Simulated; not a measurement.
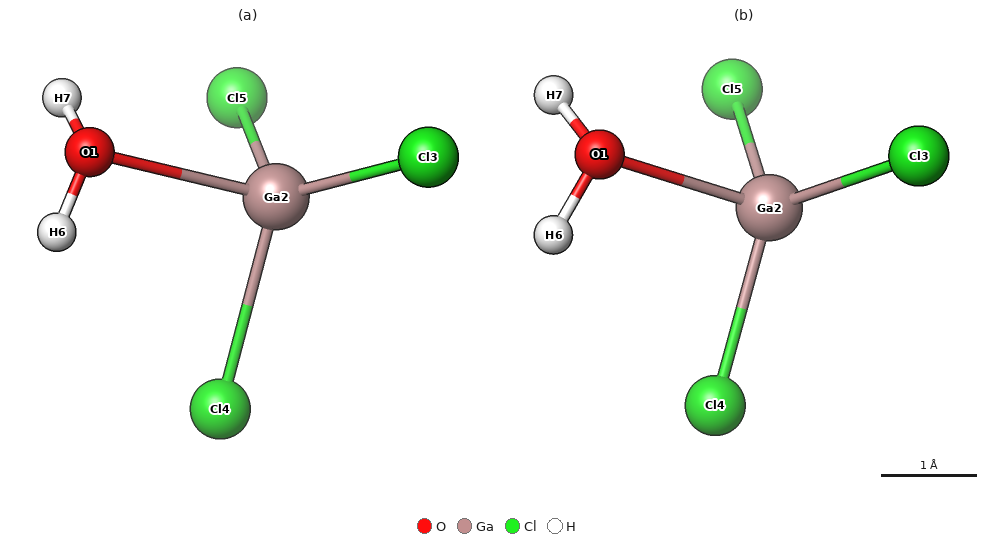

The structure of GaH$_{2}$OCl$_{3}$ before (left) and after (right) a relaxation, at one scale.

The picture is a ball-and-stick view, seen at a tilt.

Computed with an electronic-structure code, RKS PBE/def2-TZVP.

The input:
```yaml
crystal:
  periodic: [false, false, false]
  atoms:
    - {symbol: O, position_ang: [-0.742125, 0.693994, 1.083928]}
    - {symbol: Ga, position_ang: [0.603889, -0.547507, -0.181204]}
    - {symbol: Cl, position_ang: [1.522753, -2.058532, 0.824446]}
    - {symbol: Cl, position_ang: [-1.103094, -1.057439, -1.702042]}
    - {symbol: Cl, position_ang: [1.714814, 1.181585, -1.136103]}
    - {symbol: H, position_ang: [-1.540015, 0.502431, 0.684797]}
    - {symbol: H, position_ang: [-0.335945, 1.487033, 0.929590]}
basis:
  gaussian: {orbitals: def2-TZVP}
hamiltonian: {xc: {name: PBE}, pseudopotentials: {relativity: scalar}}
accuracy: high
relax: {f_tol: 0.001, max_steps: 3}
output: {forces: true}
```

Run as
```bash
dft run in.yaml --threads 4 --pin off --events-out ev --progress --plain --max-ram 10444MiB
```

Question: Describe what moved and what it gained.

Answer: The relaxation stopped without meeting its thresholds, so the last structure isn't shown to be converged. The input was poor on purpose: steps. After 2 geometry steps the energy has fallen by 74.5 kJ/mol. The largest force component goes from 4.2 to 0.32 eV/Å. The largest move after the best rigid fit is that of Ga2, 0.19 Å. Largest moves by element: Ga 0.19 Å, O 0.16 Å, Cl 0.14 Å, H 0.06 Å. Some distances before and after: Ga2–Cl4 2.342 → 2.161 Å, Ga2–Cl5 2.266 → 2.160 Å, Ga2–Cl3 2.034 → 2.132 Å, O1–Ga2 2.226 → 2.133 Å. Among the angles between lasting bonds that change: Cl4–Ga2–Cl5 104.5° → 118.1°, Ga2–O1–H7 96.9° → 107.3°, O1–Ga2–Cl3 114.0° → 104.6°.

The run behind this (7 atoms in its input) lasted 27 s of wall time on 4 threads of Intel Xeon Platinum 8375C. The host was shared, so the time is rough. The program was a development build.
